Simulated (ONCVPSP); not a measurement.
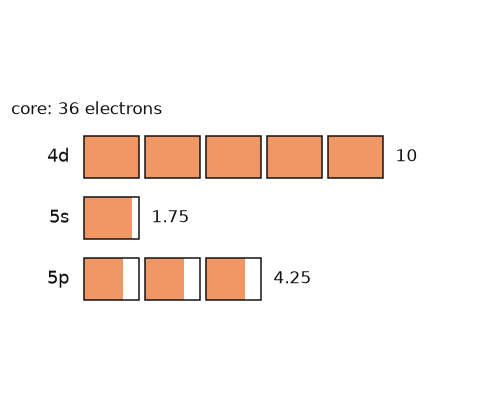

Figure 1. The valence shells of the reference configuration: a box for each of the 2l + 1 orbitals, shaded by the share of the shell that is filled, with the electron count at the right.

**Run report: Te, pseudopotential generation**

Tellurium (Te, Z = 52), core [Kr], reference valence 4d10 5s1.75 5p4.25, valence charge 16. Level asked for: ONCV potential, LDA (Perdew-Zunger), fully relativistic, made with ONCVPSP 4.0.1.

**The input**
```
# ATOM AND REFERENCE CONFIGURATION
# atsym  z   nc   nv     iexc    psfile
  Te 52.00    8    3        3      upf
#
#   n    l    f
    1    0    2.00
    2    0    2.00
    2    1    6.00
    3    0    2.00
    3    1    6.00
    3    2   10.00
    4    0    2.00
    4    1    6.00
    4    2   10.00
    5    0    1.75
    5    1    4.25
#
# PSEUDOPOTENTIAL AND OPTIMIZATION
# lmax
    2
#
#   l,   rc,      ep,       ncon, nbas, qcut
    0    1.45    0.00    4    9    5.70
    1    2.15    0.00    4    7    4.40
    2    1.15    0.00    4    8   12.70
#
# LOCAL POTENTIAL
# lloc, lpopt,  rc(5),   dvloc0
    4    5    0.90    3.00
#
# VANDERBILT-KLEINMAN-BYLANDER PROJECTORs
# l, nproj, debl
    0    2    3.30
    1    3    1.30
    2    1    2.30
#
# MODEL CORE CHARGE
# icmod, fcfact, rcfact
    2    0.35    1.10
#
# LOG DERIVATIVE ANALYSIS
# epsh1, epsh2, depsh
   -3.00    5.00    0.02
#
# OUTPUT GRID
# rlmax, drl
    6.00    0.01
#
# TEST CONFIGURATIONS
# ncnf
    4
# nvcnf
#   n    l    f
    3
    4    2   10.00
    5    0    2.00
    5    1    4.00
#
    3
    4    2   10.00
    5    0    2.00
    5    1    3.00
#
    3
    4    2   10.00
    5    0    2.00
    5    1    2.00
#
    3
    4    2   10.00
    5    0    2.00
    5    1    0.00
#
```

Hardware: 1 CPU thread, shared host.

Launched with:
```bash
oncvpspr.x < Te.dat > Te.out
```

**Log (extracts)**
```
ONCVPSP  (Optimized Norm-Conservinng Vanderbilt PSeudopotential)
relativistic version 4.0.1

#   n    l    f        energy (Ha)
    1    0    2.00    -1.1602282D+03
    2    0    2.00    -1.7791038D+02
    2    1    6.00    -1.5670150D+02    -1.6677483D+02
    3    0    2.00    -3.5397883D+01
    3    1    6.00    -2.8935157D+01    -3.0811992D+01
    3    2   10.00    -2.0422080D+01    -2.0814991D+01
    4    0    2.00    -6.0339750D+00
    4    1    6.00    -4.0955269D+00    -4.4557931D+00
    4    2   10.00    -1.5212283D+00    -1.5755250D+00
    5    0    1.75    -5.7099841D-01
    5    1    4.25    -2.2043728D-01    -2.5099402D-01

Reference configufation results
  iterations    24
  all-electron total energy (Ha)   -6.79108145D+03

Begin loop to  construct optimized pseudo wave functions
and semi-local pseudopoentials for all angular momenta

   Wellstate for l =  0  n =  7 kap= -1
     eigenvalue =   2.7290
     asymptotic potential =   3.2290
     half-point radius =  3.3422

Calculating optimized projector #   1

 for l=   0

    Fraction of norm inside rc  0.174568
    Optimizing pswf for qcut=   5.69 a_B^-1,  ecut=  16.21 Ha

optimize: ERROR ps0norm > uunorm, code will stop
```

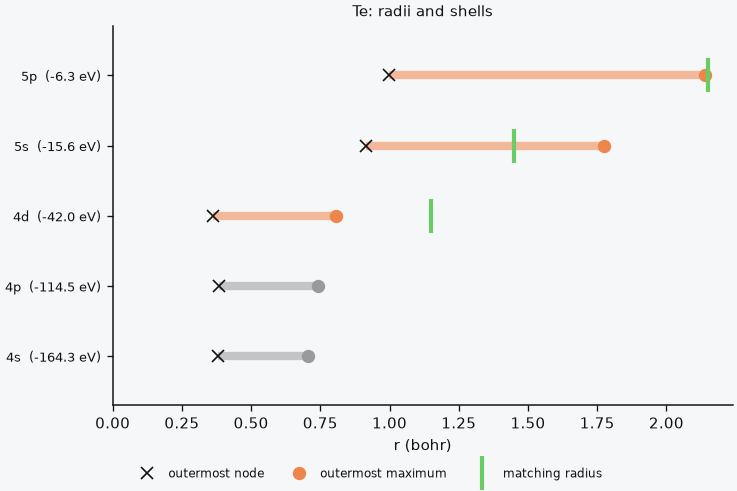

Figure 2. Outer shells of the all-electron reference atom: each bar runs from the outermost node (or the nucleus) to the outermost maximum of u(r); the tick is the radius chosen for the pseudo-wave. Shells without a tick have no pseudo-wave of their own. Levels, nodes and maxima are from ld1.x, scalar-relativistic.

- Radii against the shells: 4d: 1.15 bohr, outside the maximum; 5s: 1.45 bohr, between node and maximum; 5p: 2.15 bohr, outside the maximum.

**What the run reported**

| quantity | value |
| --- | --- |
| outcome | ended with an error |

**What went wrong**

The generator stopped with the message “optimize: ERROR ps0norm > uunorm, code will stop”. In words: the continuity conditions at rc already need more norm inside rc than the all-electron wave has, so norm conservation cannot be met. It was at work on the s channel when it stopped.

Run time: the ONCVPSP run behind this lasted 0.31 s of wall time on one thread (processor not recorded).
